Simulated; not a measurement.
# Run report: Si2PH9O, molecular dynamics (part 1 of 3)

Si2PH9O, computed with RKS PBE-D4/def2-SVP.

It belongs to a series of runs on one base structure; here: dynamics from the highest image of the converged band. Figures and captions count atoms from 1; the log counts them from 0 in places.

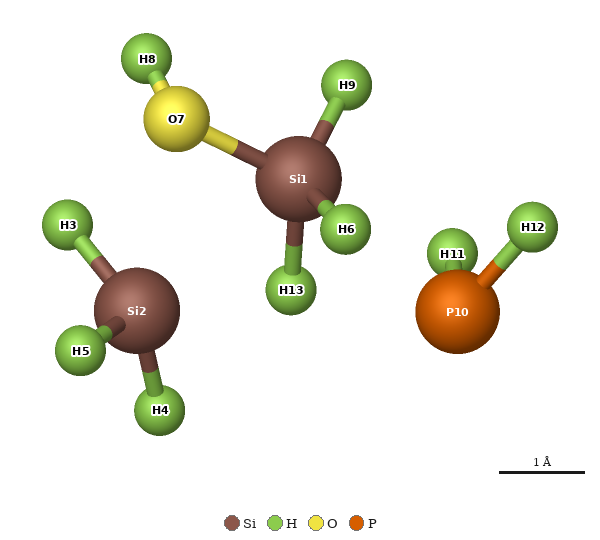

**Figure 1.** The input geometry (ball-and-stick view, seen at a tilt; atoms are numbered from 1 in the order of the input).

### The input
```yaml
crystal:
  periodic: [false, false, false]
  atoms:
    - { symbol: Si, position_ang: [0.274583, -0.261595, 0.043158] }
    - { symbol: Si, position_ang: [-0.087105, 0.168669, 2.640047] }
    - { symbol: H, position_ang: [-1.586612, 0.166768, 2.719324] }
    - { symbol: H, position_ang: [0.456864, -0.728871, 3.723452] }
    - { symbol: H, position_ang: [0.498398, 1.540309, 2.776017] }
    - { symbol: H, position_ang: [1.576156, 0.306799, -0.408946] }
    - { symbol: O, position_ang: [-0.680809, 1.166905, 0.064913] }
    - { symbol: H, position_ang: [-1.640035, 0.992128, 0.015133] }
    - { symbol: H, position_ang: [-0.618977, -1.232008, -0.671313] }
    - { symbol: P, position_ang: [1.810406, -2.40602, 0.620614] }
    - { symbol: H, position_ang: [0.687785, -3.306135, 0.74178] }
    - { symbol: H, position_ang: [1.822279, -2.528893, -0.817021] }
    - { symbol: H, position_ang: [0.693267, -0.982859, 1.446244] }
basis:
  gaussian: { orbitals: def2-SVP }
hamiltonian:
  xc: pbe
  dispersion: d4
md:
  timestep: 0.5
  n_steps: 200
  ensemble: nve
  temperature: 300.0
  initial_velocities: maxwell_boltzmann
  seed: 2321
```

Machine: 4 threads of Arm Neoverse V2, 24 GiB of memory available, shared host.

Run as:
```bash
dft run input.yaml --threads 4 --pin off --max-ram 5120MiB --backend cpu --events-out ev --progress --plain --runs-dir out
```

### What the program printed
```
Engine: dft, aarch64-unknown-linux-gnu
Functional definition: PBE
  parameter kappa = 0.804
  parameter beta = 0.06672455060314922
  exchange = pbe_x(kappa = kappa, mu = beta*pi^2/3)
  correlation = pbe_c(beta = beta)
1264 factors; their error is unknown
mean field evaluation 1: about -27205.4244 eV, gradient 5.4e1 eV
mean field evaluation 2: about -27161.1831 eV, gradient 1.5e2 eV
mean field evaluation 4: about -27210.6679 eV, gradient 9.8e0 eV
mean field evaluation 8: about -27211.0329 eV, gradient 2.8e-1 eV
mean field evaluation 16: about -27210.9562 eV, gradient 3.1e-4 eV
mean field -27210.95619944 eV, -999.9841960809 hartree, gradient 4.0e-5 eV, S^2 0.000000; 0 other end points of the search recorded, 0 dependent functions left out
the calculation of the forces begins
reference -27210.95623784 eV, -999.9841974921 hartree; 30, 30 occupied and 83, 83 virtual orbitals, 1264 factors
md step     0: t =     0.00 fs  T =   300.0 K  F+E_penalty+E_count = -27211.27202991 eV  E_kin = 0.426558 eV  conserved = -27210.84547192 eV  (27 SCF iters)
these checks for a lower state are left out or cut short: starts, cluster_reference, orbital_swaps, neighbouring_geometries, increment
1264 factors; their error is unknown
mean field -27210.94932967 eV, -999.9839436216 hartree, gradient 1.7e-5 eV, S^2 0.000000; 0 other end points of the search recorded, 0 dependent functions left out
the calculation of the forces begins
reference -27210.94936805 eV, -999.9839450318 hartree; 30, 30 occupied and 83, 83 virtual orbitals, 1264 factors
md step     1: t =     0.50 fs  T =   295.1 K  F+E_penalty+E_count = -27211.26501553 eV  E_kin = 0.419611 eV  conserved = -27210.84540463 eV  (30 SCF iters, 3 dispersion substeps)
[... from here on the SCF iterations and repeated set-up lines of each step are left out, up to the last step ...]
md step     2: t =     1.00 fs  T =   281.4 K  F+E_penalty+E_count = -27211.24525816 eV  E_kin = 0.400088 eV  conserved = -27210.84517038 eV  (30 SCF iters, 3 dispersion substeps)
md step     3: t =     1.50 fs  T =   261.4 K  F+E_penalty+E_count = -27211.21650010 eV  E_kin = 0.371659 eV  conserved = -27210.84484134 eV  (30 SCF iters, 3 dispersion substeps)
md step     4: t =     2.00 fs  T =   238.7 K  F+E_penalty+E_count = -27211.18393758 eV  E_kin = 0.339414 eV  conserved = -27210.84452401 eV  (30 SCF iters, 3 dispersion substeps)
md step     5: t =     2.50 fs  T =   216.8 K  F+E_penalty+E_count = -27211.15256026 eV  E_kin = 0.308251 eV  conserved = -27210.84430925 eV  (30 SCF iters, 3 dispersion substeps)
md step     6: t =     3.00 fs  T =   198.0 K  F+E_penalty+E_count = -27211.12579041 eV  E_kin = 0.281571 eV  conserved = -27210.84421905 eV  (30 SCF iters, 3 dispersion substeps)
md step     7: t =     3.50 fs  T =   183.5 K  F+E_penalty+E_count = -27211.10512050 eV  E_kin = 0.260906 eV  conserved = -27210.84421412 eV  (30 SCF iters, 3 dispersion substeps)
md step     8: t =     4.00 fs  T =   173.3 K  F+E_penalty+E_count = -27211.09067542 eV  E_kin = 0.246435 eV  conserved = -27210.84424029 eV  (30 SCF iters, 3 dispersion substeps)
md step     9: t =     4.50 fs  T =   167.2 K  F+E_penalty+E_count = -27211.08203982 eV  E_kin = 0.237773 eV  conserved = -27210.84426723 eV  (30 SCF iters, 3 dispersion substeps)
md step    10: t =     5.00 fs  T =   164.9 K  F+E_penalty+E_count = -27211.07874112 eV  E_kin = 0.234443 eV  conserved = -27210.84429832 eV  (30 SCF iters, 3 dispersion substeps)
md step    11: t =     5.50 fs  T =   165.9 K  F+E_penalty+E_count = -27211.08023359 eV  E_kin = 0.235881 eV  conserved = -27210.84435268 eV  (30 SCF iters, 3 dispersion substeps)
md step    12: t =     6.00 fs  T =   169.6 K  F+E_penalty+E_count = -27211.08562004 eV  E_kin = 0.241175 eV  conserved = -27210.84444462 eV  (30 SCF iters, 3 dispersion substeps)
md step    13: t =     6.50 fs  T =   175.0 K  F+E_penalty+E_count = -27211.09341353 eV  E_kin = 0.248837 eV  conserved = -27210.84457623 eV  (30 SCF iters, 3 dispersion substeps)
md step    14: t =     7.00 fs  T =   180.6 K  F+E_penalty+E_count = -27211.10150006 eV  E_kin = 0.256767 eV  conserved = -27210.84473330 eV  (31 SCF iters, 3 dispersion substeps)
md step    15: t =     7.50 fs  T =   184.6 K  F+E_penalty+E_count = -27211.10734790 eV  E_kin = 0.262458 eV  conserved = -27210.84488984 eV  (31 SCF iters, 3 dispersion substeps)
md step    16: t =     8.00 fs  T =   185.3 K  F+E_penalty+E_count = -27211.10842938 eV  E_kin = 0.263420 eV  conserved = -27210.84500985 eV  (31 SCF iters, 3 dispersion substeps)
md step    17: t =     8.50 fs  T =   181.3 K  F+E_penalty+E_count = -27211.10281461 eV  E_kin = 0.257765 eV  conserved = -27210.84504950 eV  (29 SCF iters, 3 dispersion substeps)
md step    18: t =     9.00 fs  T =   172.2 K  F+E_penalty+E_count = -27211.08986017 eV  E_kin = 0.244887 eV  conserved = -27210.84497301 eV  (31 SCF iters, 3 dispersion substeps)
md step    19: t =     9.50 fs  T =   159.0 K  F+E_penalty+E_count = -27211.07078107 eV  E_kin = 0.226013 eV  conserved = -27210.84476826 eV  (30 SCF iters, 3 dispersion substeps)
md step    20: t =    10.00 fs  T =   143.7 K  F+E_penalty+E_count = -27211.04879729 eV  E_kin = 0.204324 eV  conserved = -27210.84447283 eV  (31 SCF iters, 3 dispersion substeps)
md step    21: t =    10.50 fs  T =   129.6 K  F+E_penalty+E_count = -27211.02851633 eV  E_kin = 0.184341 eV  conserved = -27210.84417509 eV  (31 SCF iters, 3 dispersion substeps)
md step    22: t =    11.00 fs  T =   120.0 K  F+E_penalty+E_count = -27211.01454713 eV  E_kin = 0.170566 eV  conserved = -27210.84398126 eV  (31 SCF iters, 3 dispersion substeps)
md step    23: t =    11.50 fs  T =   116.7 K  F+E_penalty+E_count = -27211.00987634 eV  E_kin = 0.165919 eV  conserved = -27210.84395733 eV  (31 SCF iters, 3 dispersion substeps)
md step    24: t =    12.00 fs  T =   120.1 K  F+E_penalty+E_count = -27211.01487921 eV  E_kin = 0.170791 eV  conserved = -27210.84408823 eV  (29 SCF iters, 3 dispersion substeps)
md step    25: t =    12.50 fs  T =   128.9 K  F+E_penalty+E_count = -27211.02753557 eV  E_kin = 0.183241 eV  conserved = -27210.84429459 eV  (29 SCF iters, 3 dispersion substeps)
md step    26: t =    13.00 fs  T =   140.8 K  F+E_penalty+E_count = -27211.04462103 eV  E_kin = 0.200134 eV  conserved = -27210.84448711 eV  (31 SCF iters, 3 dispersion substeps)
md step    27: t =    13.50 fs  T =   153.7 K  F+E_penalty+E_count = -27211.06308376 eV  E_kin = 0.218472 eV  conserved = -27210.84461206 eV  (31 SCF iters, 3 dispersion substeps)
md step    28: t =    14.00 fs  T =   166.2 K  F+E_penalty+E_count = -27211.08091171 eV  E_kin = 0.236252 eV  conserved = -27210.84465975 eV  (31 SCF iters, 3 dispersion substeps)
md step    29: t =    14.50 fs  T =   177.7 K  F+E_penalty+E_count = -27211.09730618 eV  E_kin = 0.252652 eV  conserved = -27210.84465377 eV  (31 SCF iters, 3 dispersion substeps)
md step    30: t =    15.00 fs  T =   188.3 K  F+E_penalty+E_count = -27211.11235555 eV  E_kin = 0.267731 eV  conserved = -27210.84462431 eV  (30 SCF iters, 3 dispersion substeps)
md step    31: t =    15.50 fs  T =   198.3 K  F+E_penalty+E_count = -27211.12654778 eV  E_kin = 0.281948 eV  conserved = -27210.84460017 eV  (31 SCF iters, 3 dispersion substeps)
md step    32: t =    16.00 fs  T =   208.0 K  F+E_penalty+E_count = -27211.14032719 eV  E_kin = 0.295730 eV  conserved = -27210.84459676 eV  (31 SCF iters, 3 dispersion substeps)
md step    33: t =    16.50 fs  T =   217.5 K  F+E_penalty+E_count = -27211.15382779 eV  E_kin = 0.309211 eV  conserved = -27210.84461699 eV  (30 SCF iters, 3 dispersion substeps)
md step    34: t =    17.00 fs  T =   226.6 K  F+E_penalty+E_count = -27211.16681877 eV  E_kin = 0.322168 eV  conserved = -27210.84465061 eV  (30 SCF iters, 3 dispersion substeps)
md step    35: t =    17.50 fs  T =   235.0 K  F+E_penalty+E_count = -27211.17887940 eV  E_kin = 0.334206 eV  conserved = -27210.84467368 eV  (29 SCF iters, 3 dispersion substeps)
md step    36: t =    18.00 fs  T =   242.7 K  F+E_penalty+E_count = -27211.18977671 eV  E_kin = 0.345119 eV  conserved = -27210.84465796 eV  (29 SCF iters, 3 dispersion substeps)
md step    37: t =    18.50 fs  T =   249.9 K  F+E_penalty+E_count = -27211.19989944 eV  E_kin = 0.355312 eV  conserved = -27210.84458728 eV  (28 SCF iters, 3 dispersion substeps)
md step    38: t =    19.00 fs  T =   257.4 K  F+E_penalty+E_count = -27211.21047404 eV  E_kin = 0.365995 eV  conserved = -27210.84447902 eV  (31 SCF iters, 3 dispersion substeps)
md step    39: t =    19.50 fs  T =   266.5 K  F+E_penalty+E_count = -27211.22325383 eV  E_kin = 0.378863 eV  conserved = -27210.84439053 eV  (30 SCF iters, 3 dispersion substeps)
md step    40: t =    20.00 fs  T =   278.0 K  F+E_penalty+E_count = -27211.23961945 eV  E_kin = 0.395226 eV  conserved = -27210.84439362 eV  (30 SCF iters, 3 dispersion substeps)
md step    41: t =    20.50 fs  T =   291.9 K  F+E_penalty+E_count = -27211.25950247 eV  E_kin = 0.414978 eV  conserved = -27210.84452421 eV  (29 SCF iters, 3 dispersion substeps)
md step    42: t =    21.00 fs  T =   306.7 K  F+E_penalty+E_count = -27211.28086630 eV  E_kin = 0.436118 eV  conserved = -27210.84474817 eV  (29 SCF iters, 3 dispersion substeps)
md step    43: t =    21.50 fs  T =   320.2 K  F+E_penalty+E_count = -27211.30022560 eV  E_kin = 0.455245 eV  conserved = -27210.84498055 eV  (29 SCF iters, 3 dispersion substeps)
md step    44: t =    22.00 fs  T =   329.7 K  F+E_penalty+E_count = -27211.31395932 eV  E_kin = 0.468826 eV  conserved = -27210.84513289 eV  (29 SCF iters, 3 dispersion substeps)
md step    45: t =    22.50 fs  T =   333.7 K  F+E_penalty+E_count = -27211.31967974 eV  E_kin = 0.474521 eV  conserved = -27210.84515843 eV  (30 SCF iters, 3 dispersion substeps)
md step    46: t =    23.00 fs  T =   331.9 K  F+E_penalty+E_count = -27211.31699166 eV  E_kin = 0.471933 eV  conserved = -27210.84505912 eV  (30 SCF iters, 3 dispersion substeps)
md step    47: t =    23.50 fs  T =   325.4 K  F+E_penalty+E_count = -27211.30747886 eV  E_kin = 0.462606 eV  conserved = -27210.84487252 eV  (30 SCF iters, 3 dispersion substeps)
md step    48: t =    24.00 fs  T =   316.1 K  F+E_penalty+E_count = -27211.29413117 eV  E_kin = 0.449484 eV  conserved = -27210.84464745 eV  (30 SCF iters, 3 dispersion substeps)
md step    49: t =    24.50 fs  T =   306.7 K  F+E_penalty+E_count = -27211.28055453 eV  E_kin = 0.436122 eV  conserved = -27210.84443286 eV  (30 SCF iters, 3 dispersion substeps)
md step    50: t =    25.00 fs  T =   299.6 K  F+E_penalty+E_count = -27211.27019471 eV  E_kin = 0.425928 eV  conserved = -27210.84426627 eV  (30 SCF iters, 3 dispersion substeps)
md step    51: t =    25.50 fs  T =   296.5 K  F+E_penalty+E_count = -27211.26572648 eV  E_kin = 0.421555 eV  conserved = -27210.84417119 eV  (29 SCF iters, 3 dispersion substeps)
md step    52: t =    26.00 fs  T =   298.6 K  F+E_penalty+E_count = -27211.26868463 eV  E_kin = 0.424533 eV  conserved = -27210.84415172 eV  (29 SCF iters, 3 dispersion substeps)
md step    53: t =    26.50 fs  T =   306.1 K  F+E_penalty+E_count = -27211.27941081 eV  E_kin = 0.435220 eV  conserved = -27210.84419120 eV  (29 SCF iters, 3 dispersion substeps)
md step    54: t =    27.00 fs  T =   318.7 K  F+E_penalty+E_count = -27211.29733478 eV  E_kin = 0.453079 eV  conserved = -27210.84425574 eV  (30 SCF iters, 3 dispersion substeps)
md step    55: t =    27.50 fs  T =   335.6 K  F+E_penalty+E_count = -27211.32149413 eV  E_kin = 0.477181 eV  conserved = -27210.84431321 eV  (29 SCF iters, 3 dispersion substeps)
md step    56: t =    28.00 fs  T =   356.3 K  F+E_penalty+E_count = -27211.35100875 eV  E_kin = 0.506652 eV  conserved = -27210.84435658 eV  (28 SCF iters, 3 dispersion substeps)
md step    57: t =    28.50 fs  T =   380.3 K  F+E_penalty+E_count = -27211.38515759 eV  E_kin = 0.540742 eV  conserved = -27210.84441559 eV  (29 SCF iters, 3 dispersion substeps)
md step    58: t =    29.00 fs  T =   406.8 K  F+E_penalty+E_count = -27211.42291260 eV  E_kin = 0.578376 eV  conserved = -27210.84453658 eV  (29 SCF iters, 3 dispersion substeps)
md step    59: t =    29.50 fs  T =   434.3 K  F+E_penalty+E_count = -27211.46226283 eV  E_kin = 0.617528 eV  conserved = -27210.84473508 eV  (29 SCF iters, 3 dispersion substeps)
md step    60: t =    30.00 fs  T =   460.7 K  F+E_penalty+E_count = -27211.50001264 eV  E_kin = 0.655049 eV  conserved = -27210.84496381 eV  (29 SCF iters, 3 dispersion substeps)
md step    61: t =    30.50 fs  T =   483.4 K  F+E_penalty+E_count = -27211.53250017 eV  E_kin = 0.687364 eV  conserved = -27210.84513638 eV  (29 SCF iters, 3 dispersion substeps)
md step    62: t =    31.00 fs  T =   500.6 K  F+E_penalty+E_count = -27211.55693697 eV  E_kin = 0.711762 eV  conserved = -27210.84517480 eV  (29 SCF iters, 3 dispersion substeps)
md step    63: t =    31.50 fs  T =   511.7 K  F+E_penalty+E_count = -27211.57259371 eV  E_kin = 0.727536 eV  conserved = -27210.84505819 eV  (29 SCF iters, 3 dispersion substeps)
md step    64: t =    32.00 fs  T =   517.9 K  F+E_penalty+E_count = -27211.58115350 eV  E_kin = 0.736329 eV  conserved = -27210.84482413 eV  (29 SCF iters, 3 dispersion substeps)
md step    65: t =    32.50 fs  T =   521.6 K  F+E_penalty+E_count = -27211.58614591 eV  E_kin = 0.741598 eV  conserved = -27210.84454766 eV  (29 SCF iters, 3 dispersion substeps)
md step    66: t =    33.00 fs  T =   525.7 K  F+E_penalty+E_count = -27211.59179974 eV  E_kin = 0.747492 eV  conserved = -27210.84430764 eV  (29 SCF iters, 3 dispersion substeps)
md step    67: t =    33.50 fs  T =   532.8 K  F+E_penalty+E_count = -27211.60180253 eV  E_kin = 0.757637 eV  conserved = -27210.84416538 eV  (29 SCF iters, 3 dispersion substeps)
md step    68: t =    34.00 fs  T =   544.5 K  F+E_penalty+E_count = -27211.61833202 eV  E_kin = 0.774182 eV  conserved = -27210.84415037 eV  (29 SCF iters, 3 dispersion substeps)
md step    69: t =    34.50 fs  T =   560.8 K  F+E_penalty+E_count = -27211.64157981 eV  E_kin = 0.797323 eV  conserved = -27210.84425679 eV  (29 SCF iters, 3 dispersion substeps)
md step    70: t =    35.00 fs  T =   580.5 K  F+E_penalty+E_count = -27211.66984479 eV  E_kin = 0.825401 eV  conserved = -27210.84444389 eV  (31 SCF iters, 3 dispersion substeps)
md step    71: t =    35.50 fs  T =   601.7 K  F+E_penalty+E_count = -27211.70017664 eV  E_kin = 0.855531 eV  conserved = -27210.84464554 eV  (30 SCF iters, 3 dispersion substeps)
md step    72: t =    36.00 fs  T =   622.2 K  F+E_penalty+E_count = -27211.72941774 eV  E_kin = 0.884629 eV  conserved = -27210.84478867 eV  (30 SCF iters, 3 dispersion substeps)
md step    73: t =    36.50 fs  T =   640.4 K  F+E_penalty+E_count = -27211.75533379 eV  E_kin = 0.910511 eV  conserved = -27210.84482319 eV  (30 SCF iters, 3 dispersion substeps)
md step    74: t =    37.00 fs  T =   655.9 K  F+E_penalty+E_count = -27211.77736983 eV  E_kin = 0.932619 eV  conserved = -27210.84475054 eV  (30 SCF iters, 3 dispersion substeps)
md step    75: t =    37.50 fs  T =   669.5 K  F+E_penalty+E_count = -27211.79660284 eV  E_kin = 0.951971 eV  conserved = -27210.84463207 eV  (30 SCF iters, 3 dispersion substeps)
md step    76: t =    38.00 fs  T =   682.4 K  F+E_penalty+E_count = -27211.81481816 eV  E_kin = 0.970269 eV  conserved = -27210.84454962 eV  (28 SCF iters, 3 dispersion substeps)
md step    77: t =    38.50 fs  T =   695.4 K  F+E_penalty+E_count = -27211.83326481 eV  E_kin = 0.988713 eV  conserved = -27210.84455180 eV  (29 SCF iters, 3 dispersion substeps)
md step    78: t =    39.00 fs  T =   708.5 K  F+E_penalty+E_count = -27211.85194336 eV  E_kin = 1.007329 eV  conserved = -27210.84461420 eV  (29 SCF iters, 3 dispersion substeps)
md step    79: t =    39.50 fs  T =   721.1 K  F+E_penalty+E_count = -27211.86994909 eV  E_kin = 1.025285 eV  conserved = -27210.84466425 eV  (29 SCF iters, 3 dispersion substeps)
md step    80: t =    40.00 fs  T =   732.8 K  F+E_penalty+E_count = -27211.88654323 eV  E_kin = 1.041904 eV  conserved = -27210.84463942 eV  (30 SCF iters, 3 dispersion substeps)
md step    81: t =    40.50 fs  T =   743.8 K  F+E_penalty+E_count = -27211.90212278 eV  E_kin = 1.057599 eV  conserved = -27210.84452349 eV  (30 SCF iters, 3 dispersion substeps)
md step    82: t =    41.00 fs  T =   755.4 K  F+E_penalty+E_count = -27211.91848061 eV  E_kin = 1.074130 eV  conserved = -27210.84435074 eV  (30 SCF iters, 3 dispersion substeps)
md step    83: t =    41.50 fs  T =   769.5 K  F+E_penalty+E_count = -27211.93829266 eV  E_kin = 1.094110 eV  conserved = -27210.84418260 eV  (30 SCF iters, 3 dispersion substeps)
md step    84: t =    42.00 fs  T =   787.8 K  F+E_penalty+E_count = -27211.96417947 eV  E_kin = 1.120102 eV  conserved = -27210.84407783 eV  (30 SCF iters, 3 dispersion substeps)
md step    85: t =    42.50 fs  T =   811.4 K  F+E_penalty+E_count = -27211.99777326 eV  E_kin = 1.153696 eV  conserved = -27210.84407714 eV  (30 SCF iters, 3 dispersion substeps)
md step    86: t =    43.00 fs  T =   840.4 K  F+E_penalty+E_count = -27212.03908022 eV  E_kin = 1.194889 eV  conserved = -27210.84419076 eV  (30 SCF iters, 3 dispersion substeps)
md step    87: t =    43.50 fs  T =   873.4 K  F+E_penalty+E_count = -27212.08630779 eV  E_kin = 1.241909 eV  conserved = -27210.84439888 eV  (28 SCF iters, 3 dispersion substeps)
md step    88: t =    44.00 fs  T =   908.3 K  F+E_penalty+E_count = -27212.13619363 eV  E_kin = 1.291543 eV  conserved = -27210.84465103 eV  (29 SCF iters, 3 dispersion substeps)
md step    89: t =    44.50 fs  T =   942.4 K  F+E_penalty+E_count = -27212.18480563 eV  E_kin = 1.339928 eV  conserved = -27210.84487781 eV  (29 SCF iters, 3 dispersion substeps)
md step    90: t =    45.00 fs  T =   973.1 K  F+E_penalty+E_count = -27212.22864152 eV  E_kin = 1.383633 eV  conserved = -27210.84500892 eV  (29 SCF iters, 3 dispersion substeps)
md step    91: t =    45.50 fs  T =   999.2 K  F+E_penalty+E_count = -27212.26570974 eV  E_kin = 1.420707 eV  conserved = -27210.84500249 eV  (29 SCF iters, 3 dispersion substeps)
md step    92: t =    46.00 fs  T =  1020.7 K  F+E_penalty+E_count = -27212.29613949 eV  E_kin = 1.451264 eV  conserved = -27210.84487514 eV  (29 SCF iters, 3 dispersion substeps)
md step    93: t =    46.50 fs  T =  1038.9 K  F+E_penalty+E_count = -27212.32192065 eV  E_kin = 1.477223 eV  conserved = -27210.84469769 eV  (29 SCF iters, 3 dispersion substeps)
md step    94: t =    47.00 fs  T =  1055.8 K  F+E_penalty+E_count = -27212.34580457 eV  E_kin = 1.501246 eV  conserved = -27210.84455896 eV  (29 SCF iters, 3 dispersion substeps)
md step    95: t =    47.50 fs  T =  1072.8 K  F+E_penalty+E_count = -27212.36994762 eV  E_kin = 1.525438 eV  conserved = -27210.84450996 eV  (29 SCF iters, 3 dispersion substeps)
md step    96: t =    48.00 fs  T =  1090.5 K  F+E_penalty+E_count = -27212.39513637 eV  E_kin = 1.550601 eV  conserved = -27210.84453513 eV  (28 SCF iters, 3 dispersion substeps)
md step    97: t =    48.50 fs  T =  1108.7 K  F+E_penalty+E_count = -27212.42101019 eV  E_kin = 1.576434 eV  conserved = -27210.84457667 eV  (28 SCF iters, 3 dispersion substeps)
md step    98: t =    49.00 fs  T =  1126.9 K  F+E_penalty+E_count = -27212.44692775 eV  E_kin = 1.602344 eV  conserved = -27210.84458406 eV  (29 SCF iters, 3 dispersion substeps)
md step    99: t =    49.50 fs  T =  1145.1 K  F+E_penalty+E_count = -27212.47274214 eV  E_kin = 1.628196 eV  conserved = -27210.84454610 eV  (29 SCF iters, 3 dispersion substeps)
md step   100: t =    50.00 fs  T =  1163.6 K  F+E_penalty+E_count = -27212.49900195 eV  E_kin = 1.654515 eV  conserved = -27210.84448675 eV  (29 SCF iters, 3 dispersion substeps)
md step   101: t =    50.50 fs  T =  1183.1 K  F+E_penalty+E_count = -27212.52661010 eV  E_kin = 1.682168 eV  conserved = -27210.84444214 eV  (29 SCF iters, 3 dispersion substeps)
md step   102: t =    51.00 fs  T =  1203.9 K  F+E_penalty+E_count = -27212.55626720 eV  E_kin = 1.711827 eV  conserved = -27210.84444048 eV  (29 SCF iters, 3 dispersion substeps)
```

Run time: the PBE-D4/def2-SVP dynamics run behind this (13 atoms in its input) took 3.5 min on 4 threads of Arm Neoverse V2. The machine was shared, so the time is rough. The program was a development build.
